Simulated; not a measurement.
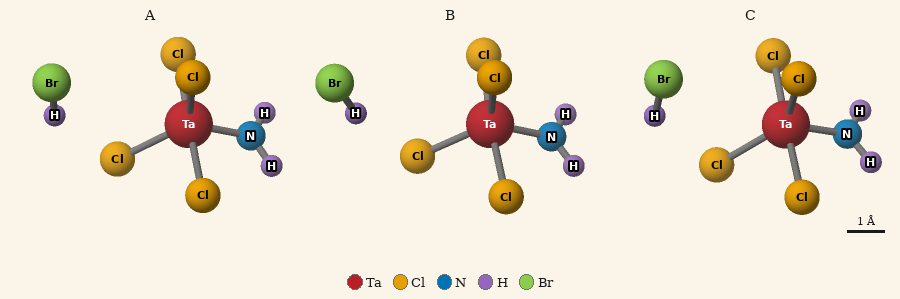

3 geometries from one relaxation of TaNH3BrCl4, in shuffled order. A ball-and-stick model, seen at a tilt.

The run was meant to prepare an end point of a later path (reaction) calculation, from a guessed geometry; whether the relaxed structure still is that end point isn't judged here.

All numbers below come from RKS PBE/def2-SVP. Settings: no spin polarisation; force threshold 0.03 eV/Å; at most 50 steps.

Put them in the order of the run, from the start to the converged end.

Answer. C, A, B. They are steps 0, 3, 8, at +12.4 kJ/mol, +4.20 kJ/mol relative to the last. The atom that moves furthest after the best rigid fit is the Br atom (0.82 Å). Largest moves by element: Br 0.82 Å, Cl 0.31 Å, H 0.24 Å, N 0.15 Å, Ta 0.14 Å. Some distances before and after: Cl–Ta 2.441 → 2.345 Å, Br–H 1.508 → 1.442 Å, N–Ta 1.954 → 1.966 Å, Cl–Ta 2.318 → 2.312 Å. Bond angles that change, for instance: Cl–Ta–Cl 136.2° → 124.0°, Cl–Ta–N 109.9° → 117.0°, Cl–Ta–N 113.8° → 119.0°. The energy falls by 12.4 kJ/mol in 8 geometry steps. The largest force component goes from 0.93 to 0.022 eV/Å.

Limits of the set-up: the start holds two separate molecules, 2.6 Å apart at their closest, whose relative position is a soft coordinate and is computed without a dispersion correction.

Timing: the PBE/def2-SVP relaxation behind this (10 atoms in its input) took 32 s of wall time on 4 threads of Arm Neoverse V2, with a peak memory of 0.29 GiB. Command: `dft run input.yaml --threads 4 --pin off --max-ram 5120MiB --backend cpu --events-out ev --progress --plain --runs-dir out`. The host was shared, so the time is rough. The program was a development build.
